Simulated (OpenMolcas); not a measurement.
C2H7Si: single-point calculation (part 1 of 3)

C2H7Si, multiplicity 2, computed with HF/ANO-R0, ROHF, sfX2C (OpenMolcas 26.06).

The geometry comes from this level: PBE0-D4/def2-TZVP.

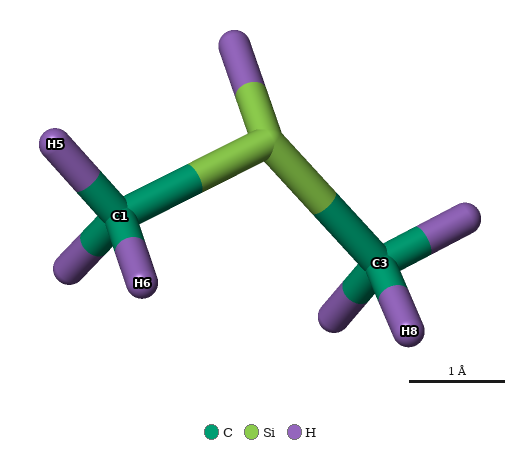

The structure as given in the input (stick view, seen at a tilt; atoms are numbered from 1 in the order of the input).

Results in brief

```json
{"quantity": "outcome", "value": "converged"}
{"quantity": "total energy", "value": "−368.753831 hartree"}
{"quantity": "basis functions", "value": "26"}
{"quantity": "dipole moment", "value": "1.17 debye"}
{"quantity": "hardware", "value": "1 thread of Intel Xeon (Granite Rapids), 64 GiB of memory available, shared host"}
{"quantity": "wall time", "value": "2.5 s"}
{"quantity": "peak memory", "value": "0.38 GiB"}
```

Input
```
* C2H7Si Hartree-Fock
>>> EXPORT MOLCAS_PRINT=2

&GATEWAY
  COORD = geom.xyz
  BASIS = ANO-R0
  GROUP = NoSym

&SEWARD

&SCF
  UHF
  SPIN = 2
  PRORBITALS = 0

&RASSCF
  FILEORB = $Project.UnaOrb
  SPIN = 2
  NACTEL = 1 0 0
  INACTIVE = 16
  RAS2 = 1
  OUTORBITALS = Canonical
  ORBLISTING = Nothing
```

File geom.xyz
```
10

C     -1.065300     0.729000    -0.876200
Si     0.579500     0.676400     0.026300
C      0.745000    -0.863300     1.086800
H     -1.173700    -0.143700    -1.529000
H     -1.145400     1.625300    -1.494500
H     -1.899100     0.727900    -0.170400
H      1.707100     0.752000    -0.952200
H     -0.043500    -0.905000     1.841800
H      1.708100    -0.884600     1.600600
H      0.670300    -1.765000     0.469600
```

Launch command:
```bash
export MOLCAS_MEM=1860
pymolcas step1.inp > step1.log
```

The program's output
```
--- Start Module: gateway ---

                                              &GATEWAY

                       available to each process: 1.9 GB of memory, 1 thread

++    Symmetry information:
      ---------------------

                    Character Table for C1

                             E
                    a        1  x, y, xy, Rz, z, xz, Ry, yz, Rx, I
--

++    Basis set information:
      ----------------------

      Basis set label: C.ANO-R...2S1P.

      Electronic valence basis set:
      ------------------
      Associated Effective Charge   6.000000 au
      Associated Actual Charge      6.000000 au
      Nuclear Model: Finite nucleus - Gaussian distribution
        Gaussian exponent, Xi/bohr**(-2):  6.80775E+08

      Shell  nPrim  nBasis  Cartesian Spherical Contaminant
         s      12       2        X
         p       7       1        X

      Basis set label: SI.ANO-R...3S2P.

      Electronic valence basis set:
      ------------------
      Associated Effective Charge  14.000000 au
      Associated Actual Charge     14.000000 au
      Nuclear Model: Finite nucleus - Gaussian distribution
        Gaussian exponent, Xi/bohr**(-2):  4.34677E+08

      Shell  nPrim  nBasis  Cartesian Spherical Contaminant
         s      16       3        X
         p      11       2        X

      Basis set label: C.ANO-R...2S1P.

      Electronic valence basis set:
      ------------------
      Associated Effective Charge   6.000000 au
      Associated Actual Charge      6.000000 au
      Nuclear Model: Finite nucleus - Gaussian distribution
        Gaussian exponent, Xi/bohr**(-2):  6.80775E+08

      Shell  nPrim  nBasis  Cartesian Spherical Contaminant
         s      12       2        X
         p       7       1        X

      Basis set label: H.ANO-R...1S.

      Electronic valence basis set:
      ------------------
      Associated Effective Charge   1.000000 au
      Associated Actual Charge      1.000000 au
      Nuclear Model: Finite nucleus - Gaussian distribution
        Gaussian exponent, Xi/bohr**(-2):  2.12482E+09

      Shell  nPrim  nBasis  Cartesian Spherical Contaminant
         s       7       1        X
--

++    Molecular structure info:
      -------------------------

                    ************************************************
                    **** Cartesian Coordinates / bohr, angstrom ****
                    ************************************************

     Center  Label                x              y              z                     x              y              z
        1      C1              -2.013125       1.377610      -1.655778             -1.065300       0.729000      -0.876200
        2      SI2              1.095096       1.278211       0.049700              0.579500       0.676400       0.026300
        3      C3               1.407846      -1.631401       2.053754              0.745000      -0.863300       1.086800
        4      H4              -2.217972      -0.271554      -2.889391             -1.173700      -0.143700      -1.529000
        5      H5              -2.164492       3.071372      -2.824196             -1.145400       1.625300      -1.494500
        6      H6              -3.588779       1.375532      -0.322009             -1.899100       0.727900      -0.170400
        7      H7               3.225951       1.421074      -1.799397              1.707100       0.752000      -0.952200
        8      H8              -0.082203      -1.710202       3.480498             -0.043500      -0.905000       1.841800
        9      H9               3.227841      -1.671652       3.024696              1.708100      -0.884600       1.600600
       10      H10              1.266683      -3.335367       0.887415              0.670300      -1.765000       0.469600

                    ***************************************
                    *    InterNuclear Distances / bohr    *
                    ***************************************

               1 C1            2 SI2           3 C3            4 H4            5 H5            6 H6
    1 C1       0.000000
    2 SI2      3.546770        0.000000
    3 C3       5.875187        3.546813        0.000000
    4 H4       2.069663        4.692168        6.279365        0.000000
    5 H5       2.063235        4.701023        7.659769        3.343989        0.000000
    6 H6       2.064371        4.699609        6.296996        3.344167        3.341467        0.000000
    7 H7       5.241225        2.824909        5.241172        5.804255        5.729797        6.973184
    8 H8       6.296378        4.699683        2.064474        6.870713        8.182208        6.023030
    9 H9       7.659802        4.701158        2.063184        8.160489        9.261915        8.182424
   10 H10      6.279899        4.692154        2.069728        5.982812        8.160596        6.872466

               7 H7            8 H8            9 H9           10 H10
    7 H7       0.000000
    8 H8       6.973239        0.000000
    9 H9       5.730343        3.341502        0.000000
   10 H10      5.803570        3.344358        3.343958        0.000000

                    *******************************************
                    *    InterNuclear Distances / angstrom    *
                    *******************************************

               1 C1            2 SI2           3 C3            4 H4            5 H5            6 H6
    1 C1       0.000000
    2 SI2      1.876870        0.000000
    3 C3       3.109015        1.876893        0.000000
    4 H4       1.095219        2.482989        3.322897        0.000000
    5 H5       1.091817        2.487674        4.053375        1.769563        0.000000
    6 H6       1.092418        2.486926        3.332227        1.769657        1.768228        0.000000
    7 H7       2.773537        1.494878        2.773509        3.071479        3.032078        3.690050
    8 H8       3.331900        2.486965        1.092472        3.635825        4.329838        3.187250
    9 H9       4.053393        2.487746        1.091790        4.318345        4.901194        4.329953
   10 H10      3.323179        2.482981        1.095253        3.165968        4.318401        3.636752

               7 H7            8 H8            9 H9           10 H10
    7 H7       0.000000
    8 H8       3.690079        0.000000
    9 H9       3.032367        1.768247        0.000000
   10 H10      3.071117        1.769758        1.769546        0.000000

                    **************************************
                    *    Valence Bond Angles / degree    *
                    **************************************
                          Atom centers                 Phi
                      4 H4       1 C1       5 H5       108.02
                      4 H4       1 C1       6 H6       107.98
                      5 H5       1 C1       6 H6       108.10
                      8 H8       3 C3       9 H9       108.10
                      8 H8       3 C3      10 H10      107.99
                      9 H9       3 C3      10 H10      108.02
--

            Nuclear Potential Energy            105.42808480 au

--- Stop Module: gateway /rc=_RC_ALL_IS_WELL_ ---

--- Start Module: seward ---

                                              &SEWARD

                       available to each process: 1.9 GB of memory, 1 thread

               SEWARD will generate:
                  Multipole Moment integrals up to order  2
                  Kinetic Energy integrals
                  Nuclear Attraction integrals (finite nuclei - Gaussian type)
                  One-Electron Hamiltonian integrals
                  Velocity integrals
                  Relativistic X2C integrals
                  Orbital angular momentum around (  0.3903   0.5351   0.0969 )
                  Velocity quadrupole around (  0.3903   0.5351   0.0969 )
                  Atomic mean-field integrals
                  Two-Electron Repulsion integrals

                   Integrals are discarded if absolute value <: 1.00E-14
                   Integral cutoff threshold is set to       <: 1.00E-16

            Nuclear Potential Energy            105.42808480 au

      Basis set specifications :
      Symmetry species         a
      Basis functions           26

--- Stop Module: seward /rc=_RC_ALL_IS_WELL_ ---
--- Module seward spent 1 second ---

--- Start Module: scf ---

                                                &SCF

                       available to each process: 1.9 GB of memory, 1 thread

++    Input section:
      --------------

      Header of the integral files:

      Cartesian coordinates in angstrom:
      -----------------------------------------------------
      No.  Label        X            Y            Z
      -----------------------------------------------------
       1   C1        -1.06530000   0.72900000  -0.87620000
       2   SI2        0.57950000   0.67640000   0.02630000
       3   C3         0.74500000  -0.86330000   1.08680000
       4   H4        -1.17370000  -0.14370000  -1.52900000
       5   H5        -1.14540000   1.62530000  -1.49450000
       6   H6        -1.89910000   0.72790000  -0.17040000
       7   H7         1.70710000   0.75200000  -0.95220000
       8   H8        -0.04350000  -0.90500000   1.84180000
       9   H9         1.70810000  -0.88460000   1.60060000
      10   H10        0.67030000  -1.76500000   0.46960000
      -----------------------------------------------------
      Nuclear repulsion energy =  105.42808480
--

++    Orbital specifications:
      -----------------------

      Symmetry species               1
                                     a
      Frozen orbitals                0
      Occupied orbitals alpha       17
      Occupied orbitals beta        16
      Secondary orbitals alpha       9
      Secondary orbitals beta       10
      Deleted orbitals               0
      Total number of orbitals      26
      Number of basis functions     26
--

      Molecular charge                           0.000

++    Optimization specifications:
      ----------------------------

      SCF Algorithm: Conventional USCF
      D(i)-D(i-1) density differences are used
      Number of density matrices in core                 5
      Maximum number of NDDO SCF iterations            400
      Maximum number of HF SCF iterations              400
      Threshold for SCF energy change             1.00E-09
      Threshold for density matrix                1.00E-04
      Threshold for Fock matrix                   1.50E-04
      Threshold for linear dependence             1.00E-09
      Threshold at which DIIS is turned on        1.50E-01
      Maximum depth in the DIIS procedure                5
      Maximum depth in the BFGS Hessian update          30
      Threshold at which QNR/C2DIIS is turned on  7.50E-02
      Threshold for Norm(delta) (QNR/C2DIIS)      1.00E-03
      All orbitals punched on: UHFORB
--

      Input vectors read from INPORB
      Orbital file label: *Guess orbitals

++ Convergence information
                               UHF SCF        iterations: Energy and convergence statistics

Iter     Tot. SCF        One-elec.       Two-elec.     Energy      Max Dij or  Max Fij      DNorm      TNorm      AccCon     Time
         Energy          Energy          Energy        Change      Delta Norm                                                in Sec.
   1  -368.363673357  -715.149368804   241.357610644   0.00E+00    3.18E-01*   1.86E-01*    7.80E+00   7.68E+01   None         0.
   2  -368.717837994  -713.216344191   239.070421394  -3.54E-01*   1.32E-01*   7.66E-02*    2.55E+00   7.65E+01   EDIIS        0.
   3  -368.749467280  -714.264705217   240.087153134  -3.16E-02*   4.49E-02*   1.96E-02*    5.98E-01   7.66E+01   c2DIIS       0.
   4  -368.753355302  -713.811529775   239.630089670  -3.89E-03*   6.30E-02*   1.13E-02*    3.25E-01   7.65E+01   QNRc2DIIS    0.
   5  -368.754052312  -714.117178174   239.935041059  -6.97E-04*   2.30E-02*   4.44E-03*    1.20E-01   7.66E+01   QNRc2DIIS    0.
   6  -368.754240857  -714.040775825   239.858450165  -1.89E-04*   2.01E-02*   1.32E-03*    5.03E-02   7.66E+01   QNRc2DIIS    0.
   7  -368.754285920  -714.027327833   239.844957110  -4.51E-05*   8.83E-03*   4.78E-04*    4.17E-02   7.66E+01   QNRc2DIIS    0.
   8  -368.754292734  -714.029355289   239.846977752  -6.81E-06*   2.32E-03*   1.43E-04     1.84E-02   7.66E+01   QNRc2DIIS    0.
   9  -368.754293157  -714.029347629   239.846969669  -4.22E-07*   2.44E-04    2.61E-05     5.03E-03   7.66E+01   QNRc2DIIS    0.
  10  -368.754293169  -714.029366501   239.846988529  -1.20E-08*   2.26E-04    1.42E-05     5.00E-04   7.66E+01   QNRc2DIIS    0.
  11  -368.754293173  -714.029380868   239.847002892  -4.67E-09*   5.20E-05    3.96E-06     4.78E-04   7.66E+01   QNRc2DIIS    0.
  12  -368.754293173  -714.029371668   239.846993691  -2.39E-10    8.14E-06    9.70E-07     1.30E-04   7.66E+01   QNRc2DIIS    0.

       Convergence after  12 Iterations
--

 *****************************************************************************************************************************
 *                                             SCF/KS-DFT Program, Final results                                             *
 *                                                       Final Results                                                       *
 *****************************************************************************************************************************

::    Total SCF energy                               -368.7542931734
      One-electron energy                            -714.0293716679
      Two-electron energy                             239.8469936914
      Nuclear repulsion energy                        105.4280848031
      Kinetic energy (interpolated)                   372.2554091554
      Virial theorem                                    0.9905948553
      Total spin, S(S+1)                                0.7529661468
      Total spin, S                                     0.5014819753
      Max non-diagonal density matrix element           0.0000018091
      Max non-diagonal Fock matrix element              0.0000001122

      No orbitals printed

++    Static properties:
      ------------------

      LoProp Charges per center

                   C1       SI2      C3       H4       H5       H6       H7       H8       H9       H10
      Nuclear      6.0000  14.0000   6.0000   1.0000   1.0000   1.0000   1.0000   1.0000   1.0000   1.0000
      Electronic  -6.8804 -13.5026  -6.8804  -0.7760  -0.7671  -0.7762  -1.0979  -0.7763  -0.7671  -0.7760

      Total       -0.8804   0.4974  -0.8804   0.2240   0.2329   0.2238  -0.0979   0.2237   0.2329   0.2240
--

      No orbitals printed

++    Molecular charges:
      ------------------

      Mulliken charges per centre
      ---------------------------

                            C1                      SI2                     C3                      H4                      H5                      H6
                     alpha        beta       alpha        beta       alpha        beta       alpha        beta       alpha        beta       alpha        beta
      Total        3.5039      3.5425      7.2123      6.1534      3.5038      3.5425      0.3826      0.3522      0.3601      0.3617      0.3708      0.3737
      Total              7.0463                 13.3657                  7.0463                  0.7348                  0.7218                  0.7445

      Charge           -1.0463                  0.6343                 -1.0463                  0.2652                  0.2782                  0.2555

                            H7                      H8                      H9                      H10
                     alpha        beta       alpha        beta       alpha        beta       alpha        beta
      Total        0.5531      0.5865      0.3708      0.3737      0.3601      0.3616      0.3826      0.3522
      Total              1.1396                  0.7446                  0.7217                  0.7348

      Charge           -0.1396                  0.2554                  0.2783                  0.2652

      Total electronic charge=   33.000000

      Total            charge=   -0.000000
--

++    Static properties:
      ------------------

      LoProp Charges per center

                   C1       SI2      C3       H4       H5       H6       H7       H8       H9       H10
      Nuclear      6.0000  14.0000   6.0000   1.0000   1.0000   1.0000   1.0000   1.0000   1.0000   1.0000
      Electronic  -6.8804 -13.5026  -6.8804  -0.7760  -0.7671  -0.7762  -1.0979  -0.7763  -0.7671  -0.7760

      Total       -0.8804   0.4974  -0.8804   0.2240   0.2329   0.2238  -0.0979   0.2237   0.2329   0.2240
--

++    Natural Bond Order analysis
      ---------------------------
      Based on LoProp computed density
      -------------------------------------------------------------------------------------
      Atom A       Atom B       Bond Order
      -------------------------------------------------------------------------------------
      NBO located      0.997 non-bonded electrons on atom C1
      NBO located      0.923 non-bonded electrons on atom C1
      NBO located      0.994 non-bonded electrons on atom SI2
      NBO located      1.000 non-bonded electrons on atom SI2
      NBO located      0.998 non-bonded electrons on atom SI2
      NBO located      0.999 non-bonded electrons on atom SI2
      NBO located      0.999 non-bonded electrons on atom SI2
      NBO located      0.997 non-bonded electrons on atom C3
      NBO located      0.924 non-bonded electrons on atom C3
      The remaining    9.437 electrons are to be considered as diffuse
--

++    Molecular orbitals:
      -------------------

      Title: Natural orbitals

      Molecular orbitals for symmetry species 1: a
```
